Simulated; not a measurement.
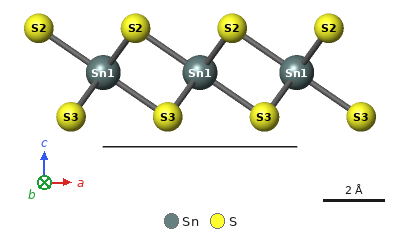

Starting structure of a slab of composition SnS2. A ball-and-stick model of the 2 × 2 repeat of the cell, outlined in the plane, without the vacuum, seen along the b axis.

Method: DFT, PBEsol, PAW, plane waves.

Input file:
```yaml
crystal:
  lattice:
    - [3.718436, 0.000000, 0.000000]
    - [-1.859218, 3.220260, 0.000000]
    - [0.000000, 0.000000, 18.000000]
  atoms:
    - { symbol: Sn, position: [0.000000, 0.000000, 0.500000] }
    - { symbol: S, position: [0.333333, 0.666667, 0.581909] }
    - { symbol: S, position: [0.666667, 0.333333, 0.418091] }
kpoints:
  mp_grid: { grid: [9, 9, 1] }
hamiltonian:
  xc: pbesol
scf:
  occupations: { method: fermi_dirac, width: 0.01 }
relax:
  f_tol: 0.03
  max_steps: 80
  escape_saddle: false
  adjacent_minimum: "off"
output:
  forces: true
  eigenvalues: true
  populations: true
```

Command:
```bash
dft run in.yaml --threads 2 --pin off --max-ram 20900MiB --runs-dir r --events-out ev --progress --plain --backend cuda --devices 0, --max-vram 18GiB
```

**What does the optimiser find from here?**

The energy falls by 7.1 meV per cell of the calculation in 1 accepted move (2 points after the start). The largest force component goes from 0.27 to 0.011 eV/Å. The line search rejected the trial step at point 1 of the run. The largest moves, 0.028 Å, are those of S2 and S3. S2 goes along the normal (−c). Sn stays in place. The cell doesn't change. Some distances before and after: Sn1–S2 2.604 → 2.589 Å. Cost: 20 s on 1 × NVIDIA H100 80GB HBM3 with 2 threads of AMD EPYC 7R13 Processor, peak memory 1.3 GiB.

History of the run:

```csv
step,"E − E(0), meV/atom","largest force component, eV/Å",note
0,0.00,0.2655,
1,2.03,0.3698,rejected
2,-2.36,0.0114,
```

Final geometry:

```
CELL_PARAMETERS angstrom
3.71844 0.00000 0.00000
-1.85922 3.22026 0.00000
0.00000 0.00000 18.00000
ATOMIC_POSITIONS crystal
Sn 0.00000 0.00000 0.50000
S 0.33333 0.66667 0.58037
S 0.66667 0.33333 0.41963
```
